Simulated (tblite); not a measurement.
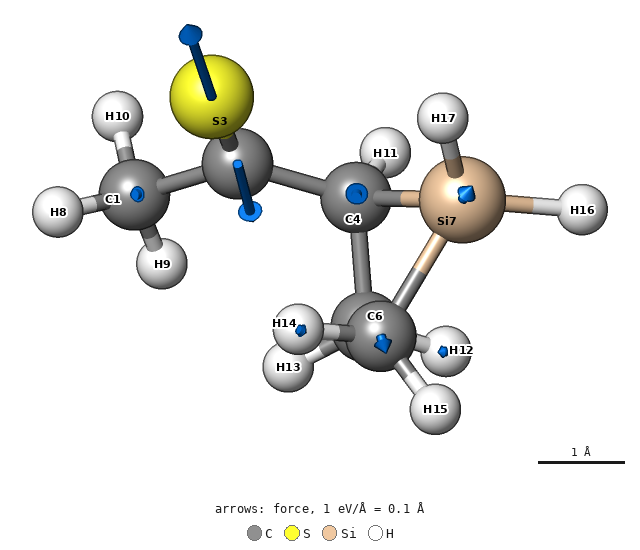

Starting geometry of C₅H₁₀SSi with the computed forces as blue arrows. Style: ball-and-stick. Shown at a tilt.

These are results of GFN2-xTB geometry optimisation, gas phase (tblite), not measurements. 

Question: What follows when this structure is relaxed?

Answer: It isn't relaxed: the largest force vector, on the S atom, is 15.61 eV/Å. The final displacements have little in common with the starting forces (cosine between the two patterns −0.07). The largest move after the best rigid fit is that of the S atom, 2.26 Å. By element the largest moves are S 2.26 Å, H 1.86 Å, C 1.04 Å, Si 0.51 Å. Some distances before and after: S–Si 3.155 → 3.765 Å, C–S 1.425 → 1.636 Å, C–Si 1.842 → 1.959 Å, C–Si 1.850 → 1.903 Å. Among the angles between lasting bonds that change: C–C–C 91.7° → 101.1°, C–C–C 110.6° → 118.8°, H–C–H 116.5° → 108.3°. Groups turn about C–C by about 100°, C–C by about 55°, C–C by about 50°. After 179 geometry steps the energy has fallen by 221.9 kJ/mol. The run took 2.5 s on 1 thread of Arm Neoverse N1 (shared host).
